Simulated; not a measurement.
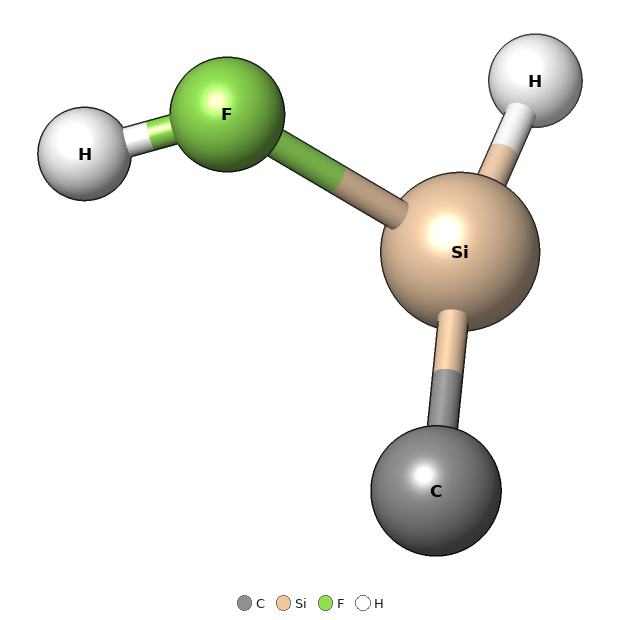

The species has charge +1 and is a spin singlet. The geometry was computed by an optimisation with PBE0-D4/def2-TZVP. No frequency run is at hand to confirm it as a minimum. Properties computed with RKS PBE0-D4/def2-TZVPP.

Q: Give the HOMO–LUMO gap at this level.

A: 2.53 eV.

Q: Give the HOMO energy (Kohn–Sham orbital) at this level.

A: −12.97 eV.

Run time: the PBE0-D4/def2-TZVPP run behind this (5 atoms in its input) needed 2.1 s on 2 threads of Arm Neoverse V2. The host was shared with other jobs. The program was a development build.
